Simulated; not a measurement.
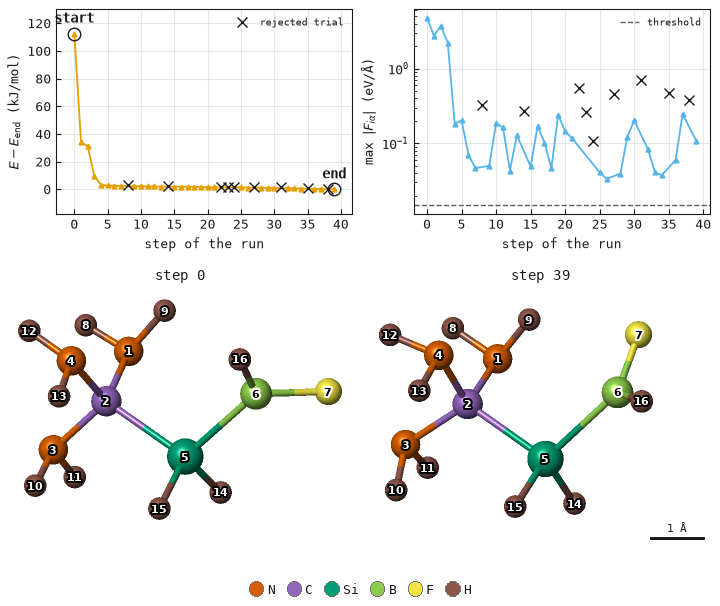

First and last geometry of a relaxation of CH$_{9}$BFN$_{3}$Si, with the history of the run. The picture is a ball-and-stick view, seen at a tilt.

The run was meant to prepare an end point of a later path (torsion) calculation, from a guessed geometry; whether the relaxed structure still is that end point isn't judged here.

All numbers below come from an electronic-structure code, RKS PBE0-D4/STO-3G.

Input file:
```yaml
crystal:
  periodic: [false, false, false]
  atoms:
    - { symbol: "N", position_ang: [-0.2992, -1.514, 0.8645] }
    - { symbol: C, position_ang: [0.4556, -0.4913, 0.1211] }
    - { symbol: "N", position_ang: [1.4343, -1.1909, -0.6933] }
    - { symbol: "N", position_ang: [1.1931, 0.4263, 1.0666] }
    - { symbol: Si, position_ang: [-0.6798, 0.5072, -1.025] }
    - { symbol: B, position_ang: [-1.9593, 1.5521, 0.0372] }
    - { symbol: F, position_ang: [-3.36309, 1.35904, -0.15574] }
    - { symbol: H, position_ang: [0.3279, -2.0553, 1.4161] }
    - { symbol: H, position_ang: [-0.9635, -0.9492, 1.5715] }
    - { symbol: H, position_ang: [2.0073, -0.4979, -1.226] }
    - { symbol: H, position_ang: [0.9734, -1.8351, -1.3275] }
    - { symbol: H, position_ang: [1.7924, -0.134, 1.6835] }
    - { symbol: H, position_ang: [1.6586, 1.1264, 0.5248] }
    - { symbol: H, position_ang: [-1.4311, -0.3871, -1.8867] }
    - { symbol: H, position_ang: [0.1255, 1.4265, -1.8084] }
    - { symbol: H, position_ang: [-1.5797, 2.36507, 0.80379] }
basis:
  gaussian: { orbitals: STO-3G }
hamiltonian:
  xc: pbe0
  dispersion: d4
relax:
  f_tol: 0.015
  max_steps: 40
output:
  orbitals: {}
```

Command:
```bash
dft run input.yaml --threads 1 --pin off --max-ram 2048MiB --backend cpu --events-out ev --progress --plain --runs-dir out
```

Question: Read the history and describe the run.

Answer: The relaxation stopped without meeting its thresholds, so the last structure isn't shown to be converged. It used up its limit of 40 steps. The energy falls by 112.6 kJ/mol in 30 accepted moves (39 points after the start). Largest force component: 4.7 eV/Å at the start, 0.11 eV/Å at the end. The line search rejected the trial steps at points 8, 14, 22, 23, 24, 27, 31, 35 and more of the run, counted from 0. The largest move after the best rigid fit is that of F7, 1.41 Å. Largest moves by element: F 1.41 Å, H 1.11 Å, N 0.22 Å, Si 0.13 Å, C 0.06 Å, B 0.04 Å. Among the contacts that change: B6–F7 1.430 → 1.313 Å, N1–H9 1.123 → 1.057 Å, C2–N3 1.453 → 1.517 Å, N1–H8 0.995 → 1.058 Å. Among the angles between lasting bonds that change: H12–N4–H13 115.8° → 101.4°, N3–C2–Si5 108.5° → 118.0°, H10–N3–H11 110.6° → 102.5°. Among other motions, groups turn about Si5–B6 by about 75°.

Limits of the set-up: STO-3G is a minimal basis, so the numbers are rough.

The PBE0-D4/STO-3G relaxation behind this (16 atoms in its input) lasted 1.9 min of wall time on one thread of Intel Xeon 6975P-C (Granite Rapids). The host was shared with other jobs. The program was a development build.
